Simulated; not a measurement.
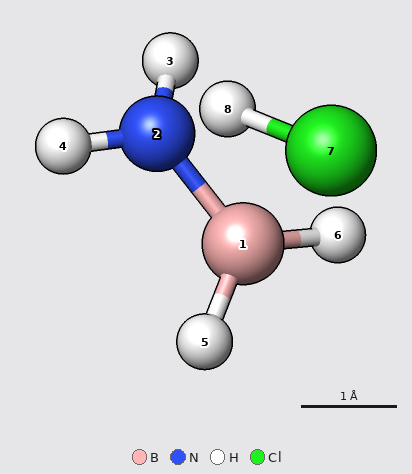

**Figure 1.** The input geometry (ball-and-stick view, seen at a tilt; atoms are numbered from 1 in the order of the input). Bond lengths as drawn: B–H 1.20 Å, B–N 1.47 Å, Cl–H 1.49 Å and H–N 1.02 Å.

BNH5Cl: molecular dynamics (part 1 of 4)

BNH5Cl, computed with RKS LDA/6-31G*.

It belongs to a series of runs on one base structure; here: dynamics from the highest image of the converged band. Figures and captions count atoms from 1; the log counts them from 0 in places.

## Input
```yaml
crystal:
  periodic: [false, false, false]
  atoms:
    - { symbol: B, position_ang: [0.000968, -0.002511, 0.276435] }
    - { symbol: "N", position_ang: [-0.002767, 0.005664, 1.747518] }
    - { symbol: H, position_ang: [-0.815857, -0.358928, 2.253575] }
    - { symbol: H, position_ang: [0.874053, -0.136429, 2.258515] }
    - { symbol: H, position_ang: [1.067323, 0.027107, -0.275549] }
    - { symbol: H, position_ang: [-1.036311, -0.247231, -0.277641] }
    - { symbol: Cl, position_ang: [-0.323632, 2.48413, 0.503755] }
    - { symbol: H, position_ang: [-0.184277, 1.390498, 1.509492] }
basis:
  gaussian: { orbitals: "6-31G*" }
hamiltonian:
  xc: lda
md:
  timestep: 0.5
  n_steps: 200
  ensemble: nve
  temperature: 100.0
  initial_velocities: maxwell_boltzmann
  seed: 2609
```

Launched with:
```bash
dft run input.yaml --threads 1 --pin off --max-ram 2048MiB --backend cpu --events-out ev --progress --plain --runs-dir out
```

## What the program printed
```
Engine: dft, aarch64-unknown-linux-gnu
Functional definition: SPW92
  exchange = slater_x
  correlation = pw_c
780 factors; their error is unknown
mean field evaluation 1: about -14703.1460 eV, gradient 5.1e1 eV
mean field evaluation 2: about -14692.0917 eV, gradient 8.5e1 eV
mean field evaluation 4: about -14708.4864 eV, gradient 4.1e0 eV
mean field evaluation 8: about -14708.4963 eV, gradient 1.9e-1 eV
mean field -14708.49638957 eV, -540.5272725399 hartree, gradient 6.1e-5 eV, S^2 0.000000; 0 other end points of the search recorded, 0 dependent functions left out
the calculation of the forces begins
reference -14708.49641386 eV, -540.5272734323 hartree; 17, 17 occupied and 42, 42 virtual orbitals, 780 factors
md step     0: t =     0.00 fs  T =   100.0 K  F+E_penalty+E_count = -14708.49638957 eV  E_kin = 0.077556 eV  conserved = -14708.41883357 eV  (24 SCF iters)
these checks for a lower state are left out or cut short: starts, cluster_reference, orbital_swaps, neighbouring_geometries, increment
780 factors; their error is unknown
mean field evaluation 16: about -14708.5308 eV, gradient 6.1e-1 eV
mean field -14708.49342329 eV, -540.5271635309 hartree, gradient 1.0e-5 eV, S^2 0.000000; 0 other end points of the search recorded, 0 dependent functions left out
the calculation of the forces begins
reference -14708.49344757 eV, -540.5271644233 hartree; 17, 17 occupied and 42, 42 virtual orbitals, 780 factors
md step     1: t =     0.50 fs  T =    96.3 K  F+E_penalty+E_count = -14708.49342329 eV  E_kin = 0.074669 eV  conserved = -14708.41875478 eV  (29 SCF iters)
[... from here on the SCF iterations and repeated set-up lines of each step are left out, up to the last step ...]
md step     2: t =     1.00 fs  T =    86.3 K  F+E_penalty+E_count = -14708.48551860 eV  E_kin = 0.066934 eV  conserved = -14708.41858459 eV  (29 SCF iters)
md step     3: t =     1.50 fs  T =    73.4 K  F+E_penalty+E_count = -14708.47529703 eV  E_kin = 0.056907 eV  conserved = -14708.41838989 eV  (29 SCF iters)
md step     4: t =     2.00 fs  T =    61.3 K  F+E_penalty+E_count = -14708.46579851 eV  E_kin = 0.047565 eV  conserved = -14708.41823401 eV  (29 SCF iters)
md step     5: t =     2.50 fs  T =    53.3 K  F+E_penalty+E_count = -14708.45947543 eV  E_kin = 0.041315 eV  conserved = -14708.41816031 eV  (29 SCF iters)
md step     6: t =     3.00 fs  T =    50.7 K  F+E_penalty+E_count = -14708.45748973 eV  E_kin = 0.039303 eV  conserved = -14708.41818659 eV  (29 SCF iters)
md step     7: t =     3.50 fs  T =    53.0 K  F+E_penalty+E_count = -14708.45942633 eV  E_kin = 0.041123 eV  conserved = -14708.41830284 eV  (29 SCF iters)
md step     8: t =     4.00 fs  T =    58.0 K  F+E_penalty+E_count = -14708.46345902 eV  E_kin = 0.044987 eV  conserved = -14708.41847220 eV  (29 SCF iters)
md step     9: t =     4.50 fs  T =    62.3 K  F+E_penalty+E_count = -14708.46695169 eV  E_kin = 0.048316 eV  conserved = -14708.41863550 eV  (29 SCF iters)
md step    10: t =     5.00 fs  T =    62.8 K  F+E_penalty+E_count = -14708.46740498 eV  E_kin = 0.048680 eV  conserved = -14708.41872477 eV  (30 SCF iters)
md step    11: t =     5.50 fs  T =    57.8 K  F+E_penalty+E_count = -14708.46351771 eV  E_kin = 0.044829 eV  conserved = -14708.41868844 eV  (29 SCF iters)
md step    12: t =     6.00 fs  T =    48.3 K  F+E_penalty+E_count = -14708.45595579 eV  E_kin = 0.037432 eV  conserved = -14708.41852400 eV  (29 SCF iters)
md step    13: t =     6.50 fs  T =    37.5 K  F+E_penalty+E_count = -14708.44734245 eV  E_kin = 0.029046 eV  conserved = -14708.41829694 eV  (28 SCF iters)
md step    14: t =     7.00 fs  T =    29.8 K  F+E_penalty+E_count = -14708.44121616 eV  E_kin = 0.023096 eV  conserved = -14708.41812045 eV  (29 SCF iters)
md step    15: t =     7.50 fs  T =    28.6 K  F+E_penalty+E_count = -14708.44029763 eV  E_kin = 0.022205 eV  conserved = -14708.41809281 eV  (22 SCF iters)
md step    16: t =     8.00 fs  T =    34.5 K  F+E_penalty+E_count = -14708.44501104 eV  E_kin = 0.026779 eV  conserved = -14708.41823190 eV  (25 SCF iters)
md step    17: t =     8.50 fs  T =    44.8 K  F+E_penalty+E_count = -14708.45321339 eV  E_kin = 0.034750 eV  conserved = -14708.41846341 eV  (29 SCF iters)
md step    18: t =     9.00 fs  T =    55.0 K  F+E_penalty+E_count = -14708.46131107 eV  E_kin = 0.042640 eV  conserved = -14708.41867152 eV  (29 SCF iters)
md step    19: t =     9.50 fs  T =    60.9 K  F+E_penalty+E_count = -14708.46602076 eV  E_kin = 0.047252 eV  conserved = -14708.41876837 eV  (29 SCF iters)
md step    20: t =    10.00 fs  T =    60.6 K  F+E_penalty+E_count = -14708.46574199 eV  E_kin = 0.047011 eV  conserved = -14708.41873087 eV  (29 SCF iters)
md step    21: t =    10.50 fs  T =    54.6 K  F+E_penalty+E_count = -14708.46096050 eV  E_kin = 0.042367 eV  conserved = -14708.41859370 eV  (29 SCF iters)
md step    22: t =    11.00 fs  T =    45.6 K  F+E_penalty+E_count = -14708.45375096 eV  E_kin = 0.035331 eV  conserved = -14708.41841954 eV  (30 SCF iters)
md step    23: t =    11.50 fs  T =    36.8 K  F+E_penalty+E_count = -14708.44681164 eV  E_kin = 0.028541 eV  conserved = -14708.41827088 eV  (29 SCF iters)
md step    24: t =    12.00 fs  T =    31.3 K  F+E_penalty+E_count = -14708.44247277 eV  E_kin = 0.024280 eV  conserved = -14708.41819300 eV  (29 SCF iters)
md step    25: t =    12.50 fs  T =    30.6 K  F+E_penalty+E_count = -14708.44196241 eV  E_kin = 0.023755 eV  conserved = -14708.41820715 eV  (21 SCF iters)
md step    26: t =    13.00 fs  T =    34.5 K  F+E_penalty+E_count = -14708.44505873 eV  E_kin = 0.026750 eV  conserved = -14708.41830857 eV  (29 SCF iters)
md step    27: t =    13.50 fs  T =    40.9 K  F+E_penalty+E_count = -14708.45017011 eV  E_kin = 0.031704 eV  conserved = -14708.41846650 eV  (29 SCF iters)
md step    28: t =    14.00 fs  T =    46.7 K  F+E_penalty+E_count = -14708.45483976 eV  E_kin = 0.036213 eV  conserved = -14708.41862720 eV  (29 SCF iters)
md step    29: t =    14.50 fs  T =    48.8 K  F+E_penalty+E_count = -14708.45661050 eV  E_kin = 0.037886 eV  conserved = -14708.41872465 eV  (29 SCF iters)
md step    30: t =    15.00 fs  T =    45.6 K  F+E_penalty+E_count = -14708.45406000 eV  E_kin = 0.035357 eV  conserved = -14708.41870342 eV  (29 SCF iters)
md step    31: t =    15.50 fs  T =    37.5 K  F+E_penalty+E_count = -14708.44763506 eV  E_kin = 0.029084 eV  conserved = -14708.41855081 eV  (29 SCF iters)
md step    32: t =    16.00 fs  T =    27.7 K  F+E_penalty+E_count = -14708.43979684 eV  E_kin = 0.021476 eV  conserved = -14708.41832118 eV  (29 SCF iters)
md step    33: t =    16.50 fs  T =    20.7 K  F+E_penalty+E_count = -14708.43414444 eV  E_kin = 0.016021 eV  conserved = -14708.41812383 eV  (29 SCF iters)
md step    34: t =    17.00 fs  T =    20.2 K  F+E_penalty+E_count = -14708.43373003 eV  E_kin = 0.015663 eV  conserved = -14708.41806670 eV  (25 SCF iters)
md step    35: t =    17.50 fs  T =    27.4 K  F+E_penalty+E_count = -14708.43942841 eV  E_kin = 0.021242 eV  conserved = -14708.41818647 eV  (30 SCF iters)
md step    36: t =    18.00 fs  T =    39.9 K  F+E_penalty+E_count = -14708.44938831 eV  E_kin = 0.030966 eV  conserved = -14708.41842256 eV  (30 SCF iters)
md step    37: t =    18.50 fs  T =    53.2 K  F+E_penalty+E_count = -14708.45994379 eV  E_kin = 0.041286 eV  conserved = -14708.41865787 eV  (30 SCF iters)
md step    38: t =    19.00 fs  T =    62.7 K  F+E_penalty+E_count = -14708.46739139 eV  E_kin = 0.048601 eV  conserved = -14708.41879021 eV  (29 SCF iters)
md step    39: t =    19.50 fs  T =    65.5 K  F+E_penalty+E_count = -14708.46957567 eV  E_kin = 0.050796 eV  conserved = -14708.41877967 eV  (30 SCF iters)
md step    40: t =    20.00 fs  T =    61.8 K  F+E_penalty+E_count = -14708.46655061 eV  E_kin = 0.047900 eV  conserved = -14708.41865076 eV  (29 SCF iters)
md step    41: t =    20.50 fs  T =    53.9 K  F+E_penalty+E_count = -14708.46024494 eV  E_kin = 0.041779 eV  conserved = -14708.41846547 eV  (29 SCF iters)
md step    42: t =    21.00 fs  T =    45.4 K  F+E_penalty+E_count = -14708.45351571 eV  E_kin = 0.035223 eV  conserved = -14708.41829256 eV  (29 SCF iters)
md step    43: t =    21.50 fs  T =    39.8 K  F+E_penalty+E_count = -14708.44906360 eV  E_kin = 0.030877 eV  conserved = -14708.41818650 eV  (29 SCF iters)
md step    44: t =    22.00 fs  T =    39.2 K  F+E_penalty+E_count = -14708.44855423 eV  E_kin = 0.030377 eV  conserved = -14708.41817764 eV  (29 SCF iters)
md step    45: t =    22.50 fs  T =    43.7 K  F+E_penalty+E_count = -14708.45212485 eV  E_kin = 0.033857 eV  conserved = -14708.41826826 eV  (28 SCF iters)
md step    46: t =    23.00 fs  T =    51.5 K  F+E_penalty+E_count = -14708.45834794 eV  E_kin = 0.039916 eV  conserved = -14708.41843208 eV  (28 SCF iters)
md step    47: t =    23.50 fs  T =    59.4 K  F+E_penalty+E_count = -14708.46466240 eV  E_kin = 0.046046 eV  conserved = -14708.41861647 eV  (30 SCF iters)
md step    48: t =    24.00 fs  T =    63.8 K  F+E_penalty+E_count = -14708.46822287 eV  E_kin = 0.049471 eV  conserved = -14708.41875171 eV  (30 SCF iters)
md step    49: t =    24.50 fs  T =    62.2 K  F+E_penalty+E_count = -14708.46700010 eV  E_kin = 0.048228 eV  conserved = -14708.41877192 eV  (30 SCF iters)
md step    50: t =    25.00 fs  T =    54.3 K  F+E_penalty+E_count = -14708.46078470 eV  E_kin = 0.042137 eV  conserved = -14708.41864816 eV  (30 SCF iters)
md step    51: t =    25.50 fs  T =    42.8 K  F+E_penalty+E_count = -14708.45159177 eV  E_kin = 0.033174 eV  conserved = -14708.41841753 eV  (25 SCF iters)
md step    52: t =    26.00 fs  T =    32.1 K  F+E_penalty+E_count = -14708.44304652 eV  E_kin = 0.024865 eV  conserved = -14708.41818173 eV  (30 SCF iters)
md step    53: t =    26.50 fs  T =    26.8 K  F+E_penalty+E_count = -14708.43880718 eV  E_kin = 0.020748 eV  conserved = -14708.41805902 eV  (29 SCF iters)
md step    54: t =    27.00 fs  T =    29.2 K  F+E_penalty+E_count = -14708.44076843 eV  E_kin = 0.022656 eV  conserved = -14708.41811221 eV  (29 SCF iters)
md step    55: t =    27.50 fs  T =    38.4 K  F+E_penalty+E_count = -14708.44811570 eV  E_kin = 0.029808 eV  conserved = -14708.41830764 eV  (30 SCF iters)
md step    56: t =    28.00 fs  T =    50.7 K  F+E_penalty+E_count = -14708.45782494 eV  E_kin = 0.039284 eV  conserved = -14708.41854136 eV  (30 SCF iters)
md step    57: t =    28.50 fs  T =    61.3 K  F+E_penalty+E_count = -14708.46623463 eV  E_kin = 0.047529 eV  conserved = -14708.41870576 eV  (29 SCF iters)
md step    58: t =    29.00 fs  T =    67.0 K  F+E_penalty+E_count = -14708.47070286 eV  E_kin = 0.051959 eV  conserved = -14708.41874435 eV  (30 SCF iters)
md step    59: t =    29.50 fs  T =    66.9 K  F+E_penalty+E_count = -14708.47051916 eV  E_kin = 0.051856 eV  conserved = -14708.41866357 eV  (29 SCF iters)
md step    60: t =    30.00 fs  T =    62.3 K  F+E_penalty+E_count = -14708.46685270 eV  E_kin = 0.048340 eV  conserved = -14708.41851231 eV  (29 SCF iters)
md step    61: t =    30.50 fs  T =    56.3 K  F+E_penalty+E_count = -14708.46201771 eV  E_kin = 0.043665 eV  conserved = -14708.41835297 eV  (29 SCF iters)
md step    62: t =    31.00 fs  T =    51.9 K  F+E_penalty+E_count = -14708.45849573 eV  E_kin = 0.040256 eV  conserved = -14708.41823973 eV  (29 SCF iters)
md step    63: t =    31.50 fs  T =    51.4 K  F+E_penalty+E_count = -14708.45806542 eV  E_kin = 0.039858 eV  conserved = -14708.41820704 eV  (28 SCF iters)
md step    64: t =    32.00 fs  T =    55.4 K  F+E_penalty+E_count = -14708.46123958 eV  E_kin = 0.042974 eV  conserved = -14708.41826548 eV  (29 SCF iters)
md step    65: t =    32.50 fs  T =    62.8 K  F+E_penalty+E_count = -14708.46709596 eV  E_kin = 0.048697 eV  conserved = -14708.41839934 eV  (29 SCF iters)
md step    66: t =    33.00 fs  T =    70.9 K  F+E_penalty+E_count = -14708.47353392 eV  E_kin = 0.054966 eV  conserved = -14708.41856788 eV  (29 SCF iters)
md step    67: t =    33.50 fs  T =    76.4 K  F+E_penalty+E_count = -14708.47793699 eV  E_kin = 0.059226 eV  conserved = -14708.41871063 eV  (29 SCF iters)
md step    68: t =    34.00 fs  T =    76.6 K  F+E_penalty+E_count = -14708.47813363 eV  E_kin = 0.059370 eV  conserved = -14708.41876345 eV  (29 SCF iters)
md step    69: t =    34.50 fs  T =    70.5 K  F+E_penalty+E_count = -14708.47338774 eV  E_kin = 0.054701 eV  conserved = -14708.41868632 eV  (26 SCF iters)
md step    70: t =    35.00 fs  T =    59.9 K  F+E_penalty+E_count = -14708.46498499 eV  E_kin = 0.046492 eV  conserved = -14708.41849329 eV  (30 SCF iters)
md step    71: t =    35.50 fs  T =    48.6 K  F+E_penalty+E_count = -14708.45597343 eV  E_kin = 0.037712 eV  conserved = -14708.41826181 eV  (29 SCF iters)
md step    72: t =    36.00 fs  T =    41.1 K  F+E_penalty+E_count = -14708.44994909 eV  E_kin = 0.031847 eV  conserved = -14708.41810210 eV  (30 SCF iters)
md step    73: t =    36.50 fs  T =    40.3 K  F+E_penalty+E_count = -14708.44938035 eV  E_kin = 0.031288 eV  conserved = -14708.41809279 eV  (29 SCF iters)
md step    74: t =    37.00 fs  T =    46.7 K  F+E_penalty+E_count = -14708.45441879 eV  E_kin = 0.036188 eV  conserved = -14708.41823122 eV  (29 SCF iters)
md step    75: t =    37.50 fs  T =    57.4 K  F+E_penalty+E_count = -14708.46293304 eV  E_kin = 0.044496 eV  conserved = -14708.41843733 eV  (29 SCF iters)
md step    76: t =    38.00 fs  T =    68.5 K  F+E_penalty+E_count = -14708.47171244 eV  E_kin = 0.053106 eV  conserved = -14708.41860686 eV  (29 SCF iters)
md step    77: t =    38.50 fs  T =    76.6 K  F+E_penalty+E_count = -14708.47806284 eV  E_kin = 0.059394 eV  conserved = -14708.41866881 eV  (31 SCF iters)
md step    78: t =    39.00 fs  T =    80.4 K  F+E_penalty+E_count = -14708.48092768 eV  E_kin = 0.062317 eV  conserved = -14708.41861084 eV  (30 SCF iters)
md step    79: t =    39.50 fs  T =    80.8 K  F+E_penalty+E_count = -14708.48112288 eV  E_kin = 0.062653 eV  conserved = -14708.41846951 eV  (30 SCF iters)
md step    80: t =    40.00 fs  T =    80.6 K  F+E_penalty+E_count = -14708.48080184 eV  E_kin = 0.062497 eV  conserved = -14708.41830436 eV  (29 SCF iters)
md step    81: t =    40.50 fs  T =    83.0 K  F+E_penalty+E_count = -14708.48253458 eV  E_kin = 0.064361 eV  conserved = -14708.41817371 eV  (29 SCF iters)
md step    82: t =    41.00 fs  T =    90.6 K  F+E_penalty+E_count = -14708.48838182 eV  E_kin = 0.070262 eV  conserved = -14708.41811964 eV  (28 SCF iters)
md step    83: t =    41.50 fs  T =   104.5 K  F+E_penalty+E_count = -14708.49921638 eV  E_kin = 0.081056 eV  conserved = -14708.41816079 eV  (28 SCF iters)
md step    84: t =    42.00 fs  T =   123.9 K  F+E_penalty+E_count = -14708.51441865 eV  E_kin = 0.096128 eV  conserved = -14708.41829046 eV  (28 SCF iters)
md step    85: t =    42.50 fs  T =   146.4 K  F+E_penalty+E_count = -14708.53199017 eV  E_kin = 0.113513 eV  conserved = -14708.41847730 eV  (29 SCF iters)
md step    86: t =    43.00 fs  T =   168.1 K  F+E_penalty+E_count = -14708.54907493 eV  E_kin = 0.130407 eV  conserved = -14708.41866789 eV  (29 SCF iters)
md step    87: t =    43.50 fs  T =   185.7 K  F+E_penalty+E_count = -14708.56281341 eV  E_kin = 0.144014 eV  conserved = -14708.41879976 eV  (27 SCF iters)
md step    88: t =    44.00 fs  T =   196.6 K  F+E_penalty+E_count = -14708.57132322 eV  E_kin = 0.152500 eV  conserved = -14708.41882295 eV  (29 SCF iters)
md step    89: t =    44.50 fs  T =   200.8 K  F+E_penalty+E_count = -14708.57445889 eV  E_kin = 0.155732 eV  conserved = -14708.41872672 eV  (29 SCF iters)
md step    90: t =    45.00 fs  T =   200.4 K  F+E_penalty+E_count = -14708.57394546 eV  E_kin = 0.155390 eV  conserved = -14708.41855503 eV  (29 SCF iters)
md step    91: t =    45.50 fs  T =   198.9 K  F+E_penalty+E_count = -14708.57267597 eV  E_kin = 0.154286 eV  conserved = -14708.41839041 eV  (29 SCF iters)
md step    92: t =    46.00 fs  T =   200.0 K  F+E_penalty+E_count = -14708.57343533 eV  E_kin = 0.155129 eV  conserved = -14708.41830677 eV  (29 SCF iters)
md step    93: t =    46.50 fs  T =   205.6 K  F+E_penalty+E_count = -14708.57776120 eV  E_kin = 0.159439 eV  conserved = -14708.41832250 eV  (29 SCF iters)
md step    94: t =    47.00 fs  T =   215.6 K  F+E_penalty+E_count = -14708.58562884 eV  E_kin = 0.167233 eV  conserved = -14708.41839536 eV  (29 SCF iters)
md step    95: t =    47.50 fs  T =   229.0 K  F+E_penalty+E_count = -14708.59604698 eV  E_kin = 0.177584 eV  conserved = -14708.41846322 eV  (28 SCF iters)
md step    96: t =    48.00 fs  T =   244.3 K  F+E_penalty+E_count = -14708.60798413 eV  E_kin = 0.189492 eV  conserved = -14708.41849232 eV  (28 SCF iters)
md step    97: t =    48.50 fs  T =   261.0 K  F+E_penalty+E_count = -14708.62092007 eV  E_kin = 0.202428 eV  conserved = -14708.41849161 eV  (28 SCF iters)
md step    98: t =    49.00 fs  T =   278.9 K  F+E_penalty+E_count = -14708.63478580 eV  E_kin = 0.216297 eV  conserved = -14708.41848910 eV  (28 SCF iters)
md step    99: t =    49.50 fs  T =   298.0 K  F+E_penalty+E_count = -14708.64959664 eV  E_kin = 0.231095 eV  conserved = -14708.41850130 eV  (30 SCF iters)
md step   100: t =    50.00 fs  T =   318.1 K  F+E_penalty+E_count = -14708.66520743 eV  E_kin = 0.246683 eV  conserved = -14708.41852408 eV  (31 SCF iters)
md step   101: t =    50.50 fs  T =   338.8 K  F+E_penalty+E_count = -14708.68133857 eV  E_kin = 0.262793 eV  conserved = -14708.41854586 eV  (30 SCF iters)
md step   102: t =    51.00 fs  T =   359.9 K  F+E_penalty+E_count = -14708.69771244 eV  E_kin = 0.279150 eV  conserved = -14708.41856209 eV  (30 SCF iters)
md step   103: t =    51.50 fs  T =   381.0 K  F+E_penalty+E_count = -14708.71409807 eV  E_kin = 0.295518 eV  conserved = -14708.41857964 eV  (30 SCF iters)
md step   104: t =    52.00 fs  T =   401.8 K  F+E_penalty+E_count = -14708.73022279 eV  E_kin = 0.311618 eV  conserved = -14708.41860499 eV  (30 SCF iters)
md step   105: t =    52.50 fs  T =   421.7 K  F+E_penalty+E_count = -14708.74569633 eV  E_kin = 0.327063 eV  conserved = -14708.41863285 eV  (30 SCF iters)
md step   106: t =    53.00 fs  T =   440.3 K  F+E_penalty+E_count = -14708.76011335 eV  E_kin = 0.341471 eV  conserved = -14708.41864243 eV  (27 SCF iters)
md step   107: t =    53.50 fs  T =   457.4 K  F+E_penalty+E_count = -14708.77337901 eV  E_kin = 0.354772 eV  conserved = -14708.41860690 eV  (30 SCF iters)
```

Time and hardware: the LDA/6-31G* dynamics run behind this (8 atoms in its input) needed 2.6 min on one thread of Arm Neoverse V2, with a peak memory of 0.1 GiB. The host was shared, so the time is rough. The program was a development build.
